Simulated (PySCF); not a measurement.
**Geometry relaxation, with input and output: PO**

System: PO (Phosphorus monoxide), multiplicity 2, SMILES O=[P].
Method: B3LYP/6-31G*, UKS (PySCF 2.14.0).

The geometry comes from this level: GFN2-xTB.

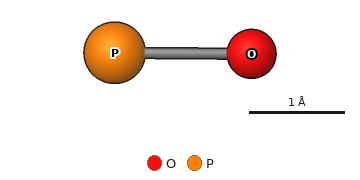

*The starting structure (ball-and-stick view, seen on its broad side).*

Bond lengths as drawn: O–P 1.46 Å.

Results in brief:

| quantity | value |
| --- | --- |
| outcome | converged |
| total energy | −416.526615 hartree |
| basis functions | 32 |
| ⟨S²⟩ | 0.753 |
| dipole moment | 2.00 D |
| hardware | 1 thread of Arm Neoverse V1, 24 GiB of memory available, shared host |
| wall time | 15 s |
| peak memory | 0.36 GiB |

Input file (run.py):
```python
# Phosphorus monoxide
from pyscf import gto, dft
from pyscf.geomopt.geometric_solver import kernel as optimise

system = gto.M(
    atom='''
O      0.000000     0.000000     0.000000
P      0.000000     0.000000     1.455090
''',
    verbose=3,
    spin=1,
    max_memory=1860,
    charge=0,
    basis='6-31g*',
)

calc0 = dft.UKS(system)
calc0.xc = 'b3lyp'
calc0.grids.level = 4
calc0.conv_tol = 1e-10
converged, mol_eq = optimise(calc0, maxsteps=60, convergence_set='GAU_TIGHT')
print('converged:', converged)
print(mol_eq.tostring())

calc0.reset(mol_eq)
system = mol_eq
calc0.kernel()
if not calc0.converged:
    calc0 = calc0.newton().run(calc0.mo_coeff, calc0.mo_occ)
etot = calc0.e_tot
print('E = %.10f Eh' % etot)
```

Run as:
```bash
OMP_NUM_THREADS=1 python run.py
```

Log:
```
#|     Arguments passed to driver run_optimizer():      |#
convergence_set           GAU_TIGHT
customengine              <pyscf.geomopt.geometric_solver.PySCFEngine object>
maxiter                   60
----------------------------------------------------------
Custom engine selected.
Bonds will be generated from interatomic distances less than 1.20 times sum of covalent radii
6 internal coordinates being used (instead of 6 Cartesians)
Internal coordinate system (atoms numbered from 1):
Distance 1-2
Translation-X 1-2
Translation-Y 1-2
Translation-Z 1-2
Rotation-A 1-2
Rotation-B 1-2
Rotation-C 1-2
<class 'geometric.internal.Distance'> : 1
<class 'geometric.internal.TranslationX'> : 1
<class 'geometric.internal.TranslationY'> : 1
<class 'geometric.internal.TranslationZ'> : 1
<class 'geometric.internal.RotationA'> : 1
<class 'geometric.internal.RotationB'> : 1
<class 'geometric.internal.RotationC'> : 1
> ===== Optimization Info: ====
> Job type: Energy minimization
> Maximum number of optimization cycles: 60
> Initial / maximum trust radius (Angstrom): 0.100 / 0.300
> Convergence Criteria:
> Will converge when all 5 criteria are reached:
>  |Delta-E| < 1.00e-06
>  RMS-Grad  < 1.00e-05
>  Max-Grad  < 1.50e-05
>  RMS-Disp  < 4.00e-05
>  Max-Disp  < 6.00e-05
> === End Optimization Info ===

Geometry optimization cycle 1
Cartesian coordinates (Angstrom)
 Atom        New coordinates             dX        dY        dZ
   O   0.000000   0.000000   0.000000    0.000000  0.000000  0.000000
   P   0.000000   0.000000   1.455090    0.000000  0.000000  0.000000

WARN: Mole.unit (angstrom) is changed to Bohr

WARN: HOMO -0.151570755256129 >= LUMO -0.151570755256128

converged SCF energy = -416.524346343839  <S^2> = 0.75246805  2S+1 = 2.0024665
--------------- UKS_Scanner gradients ---------------
         x                y                z
0 O    -0.0000000000    -0.0000000000     0.0571710162
1 P     0.0000000000     0.0000000000    -0.0571704595
----------------------------------------------
cycle 1: E = -416.524346344  dE = -416.524  norm(grad) = 0.0808516
Step    0 : Gradient = 5.717e-02/5.717e-02 (rms/max) Energy = -416.5243463438
Hessian Eigenvalues: 5.00000e-02 5.00000e-02 5.00000e-02 ... 5.00000e-02 5.00000e-02 9.37021e-01

Geometry optimization cycle 2
Cartesian coordinates (Angstrom)
 Atom        New coordinates             dX        dY        dZ
   O   0.000000   0.000000  -0.016149    0.000000  0.000000 -0.016149
   P  -0.000000  -0.000000   1.471228   -0.000000 -0.000000  0.016138
converged SCF energy = -416.526466960179  <S^2> = 0.75252674  2S+1 = 2.0025251
--------------- UKS_Scanner gradients ---------------
         x                y                z
0 O    -0.0000000000    -0.0000000000     0.0136871024
1 P    -0.0000000000    -0.0000000000    -0.0136858486
----------------------------------------------
cycle 2: E = -416.52646696  dE = -0.00212062  norm(grad) = 0.0193556
Step    1 : Displace = 1.614e-02/1.614e-02 (rms/max) Trust = 1.000e-01 (=) Grad = 1.369e-02/1.369e-02 (rms/max) E (change) = -416.5264669602 (-2.121e-03) Quality = 1.216
Hessian Eigenvalues: 5.00000e-02 5.00000e-02 5.00000e-02 ... 5.00000e-02 5.00000e-02 7.12702e-01

Geometry optimization cycle 3
Cartesian coordinates (Angstrom)
 Atom        New coordinates             dX        dY        dZ
   O   0.000000   0.000000  -0.021248    0.000000  0.000000 -0.005099
   P  -0.000000  -0.000000   1.476291    0.000000  0.000000  0.005064
converged SCF energy = -416.526612552346  <S^2> = 0.75254453  2S+1 = 2.0025429
--------------- UKS_Scanner gradients ---------------
         x                y                z
0 O    -0.0000000000    -0.0000000000     0.0015964189
1 P    -0.0000000000     0.0000000000    -0.0015953013
----------------------------------------------
cycle 3: E = -416.526612552  dE = -0.000145592  norm(grad) = 0.00225689
Step    2 : Displace = 5.081e-03/5.081e-03 (rms/max) Trust = 1.414e-01 (+) Grad = 1.596e-03/1.596e-03 (rms/max) E (change) = -416.5266125523 (-1.456e-04) Quality = 1.108
Hessian Eigenvalues: 5.00000e-02 5.00000e-02 5.00000e-02 ... 5.00000e-02 5.00000e-02 6.29600e-01

Geometry optimization cycle 4
Cartesian coordinates (Angstrom)
 Atom        New coordinates             dX        dY        dZ
   O   0.000000   0.000000  -0.021932    0.000000  0.000000 -0.000685
   P   0.000000  -0.000000   1.476948    0.000000 -0.000000  0.000657
converged SCF energy = -416.526614639602  <S^2> = 0.75254684  2S+1 = 2.0025452
--------------- UKS_Scanner gradients ---------------
         x                y                z
0 O     0.0000000000    -0.0000000000     0.0000534420
1 P     0.0000000000     0.0000000000    -0.0000523705
----------------------------------------------
cycle 4: E = -416.52661464  dE = -2.08726e-06  norm(grad) = 7.48245e-05
Step    3 : Displace = 6.707e-04/6.707e-04 (rms/max) Trust = 2.000e-01 (+) Grad = 5.291e-05/5.344e-05 (rms/max) E (change) = -416.5266146396 (-2.087e-06) Quality = 1.032
Hessian Eigenvalues: 4.99992e-02 5.00000e-02 5.00000e-02 ... 5.00000e-02 5.00000e-02 6.08732e-01

Geometry optimization cycle 5
Cartesian coordinates (Angstrom)
 Atom        New coordinates             dX        dY        dZ
   O   0.000000   0.000000  -0.021967   -0.000000  0.000000 -0.000035
   P  -0.000000  -0.000000   1.476959   -0.000000 -0.000000  0.000011
converged SCF energy = -416.526614641915  <S^2> = 0.75254692  2S+1 = 2.0025453
--------------- UKS_Scanner gradients ---------------
         x                y                z
0 O    -0.0000000000    -0.0000000000     0.0000008768
1 P     0.0000000000    -0.0000000000     0.0000001930
----------------------------------------------
cycle 5: E = -416.526614642  dE = -2.31353e-09  norm(grad) = 8.97802e-07
```

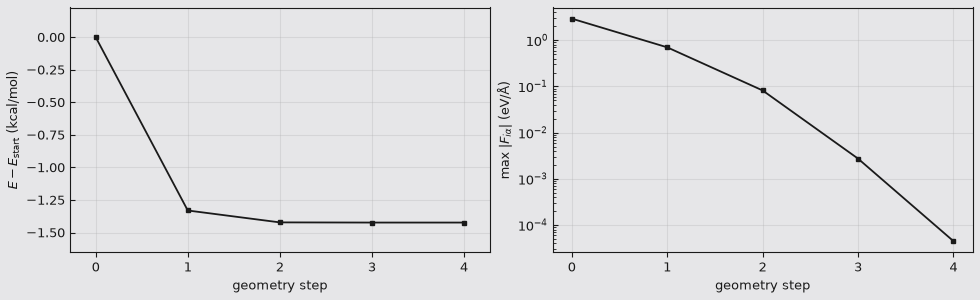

*Progress of the relaxation, step by step (steps are counted from 0).*

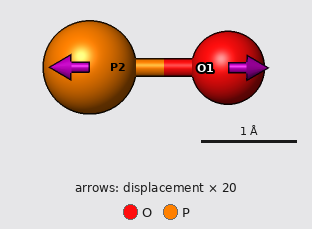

*The starting structure with the displacements as pink arrows, magnified 20 times (ball-and-stick view, seen at a tilt). The two geometries are laid on each other by the best rigid fit.*

The energy falls by 1.42 kcal/mol in 4 geometry steps. Largest force component: 2.9 eV/Å at the start, under 0.0001 eV/Å at the end. The largest moves after the best rigid fit, 0.022 Å, are those of O1 and P2. Largest moves by element: P 0.022 Å, O 0.022 Å. Among the contacts that change: O1–P2 1.455 → 1.499 Å. (Atoms are counted from 1 in the order of the input.)

```
Step    4 : Displace = 2.300e-05/2.300e-05 (rms/max) Trust = 2.828e-01 (+) Grad = 6.348e-07/8.768e-07 (rms/max) E (change) = -416.5266146419 (-2.314e-09) Quality = 1.001
Hessian Eigenvalues: 4.99992e-02 5.00000e-02 5.00000e-02 ... 5.00000e-02 5.00000e-02 6.08732e-01
Converged! =D

converged: True
O           0.00000000        0.00000000       -0.02196723
P          -0.00000000       -0.00000000        1.47695907

WARN: HOMO -0.155267715915466 >= LUMO -0.155267715915466

converged SCF energy = -416.52661464414  <S^2> = 0.75254692  2S+1 = 2.0025453
E = -416.5266146441 Eh
```

Trajectory as extended XYZ (Å, eV, eV/Å), 5 frames, from step=0 to step=4:
```
2
Properties=species:S:1:pos:R:3:forces:R:3 step=0 energy=-11334.20487
O     0.0000    0.0000    0.0000    0.0000   0.0000  -2.9399
P     0.0000    0.0000    1.4551    0.0000   0.0000   2.9398
2
Properties=species:S:1:pos:R:3:forces:R:3 step=1 energy=-11334.26257
O     0.0000    0.0000   -0.0161    0.0000   0.0000  -0.7038
P     0.0000    0.0000    1.4712    0.0000   0.0000   0.7038
2
Properties=species:S:1:pos:R:3:forces:R:3 step=2 energy=-11334.26654
O     0.0000    0.0000   -0.0212    0.0000   0.0000  -0.0821
P     0.0000    0.0000    1.4763    0.0000   0.0000   0.0820
2
Properties=species:S:1:pos:R:3:forces:R:3 step=3 energy=-11334.26659
O     0.0000    0.0000   -0.0219    0.0000   0.0000  -0.0027
P     0.0000    0.0000    1.4769    0.0000   0.0000   0.0027
2
Properties=species:S:1:pos:R:3:forces:R:3 step=4 energy=-11334.26659
O     0.0000    0.0000   -0.0220    0.0000   0.0000   0.0000
P     0.0000    0.0000    1.4770    0.0000   0.0000   0.0000
```
